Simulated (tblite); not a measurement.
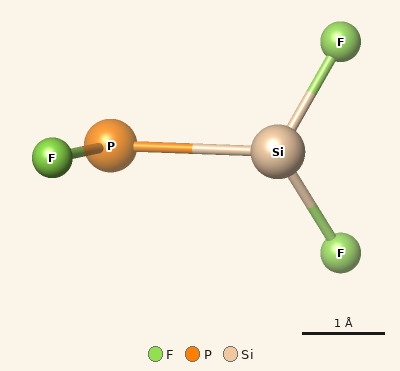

This is the input geometry for a relaxation of SiPF₃. A ball-and-stick model, seen at a tilt.

Method: GFN2-xTB geometry optimisation, gas phase (tblite).

```xyz
5

F     2.2844   -0.0063    0.2743
P     1.1556   -0.8161   -0.5329
Si   -0.5432    0.3778    0.2426
F    -1.3201    1.0441   -1.0167
F    -1.5681   -0.5967    1.0154
```

Question: Predict the outcome.

Answer: Over 42 geometry steps the energy falls by 123.7 kJ/mol. The largest move after the best rigid fit is that of P2, 0.93 Å. By element the largest moves are P 0.93 Å, F 0.72 Å, Si 0.37 Å. Among the contacts that change: P2–Si3 2.216 → 2.100 Å, F1–P2 1.607 → 1.661 Å, Si3–F4 1.623 → 1.594 Å, Si3–F5 1.612 → 1.596 Å. Bond angles that change, for instance: P2–Si3–F5 109.2° → 146.6°, F4–Si3–F5 108.4° → 97.7°, P2–Si3–F4 108.5° → 115.7°.

Final geometry:

```xyz
5

F     2.2142   -0.6657    0.5418
P     1.4394    0.0391   -0.7475
Si   -0.5270    0.1084   -0.0140
F    -1.6092    0.7421   -0.9974
F    -1.5088   -0.2211    1.1999
```

After the run, drawn alike:

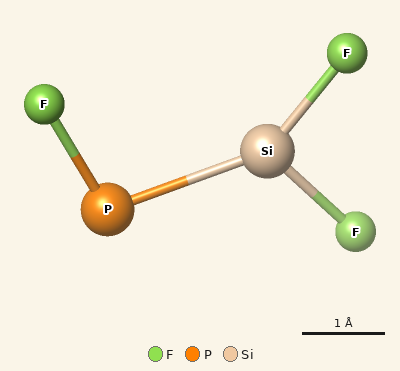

Time and hardware: the GFN2-xTB geometry optimisation behind this (5 atoms in its input) needed 0.16 s on one thread of Arm Neoverse V1, with a peak memory of 0.17 GiB. The host was shared with other jobs.
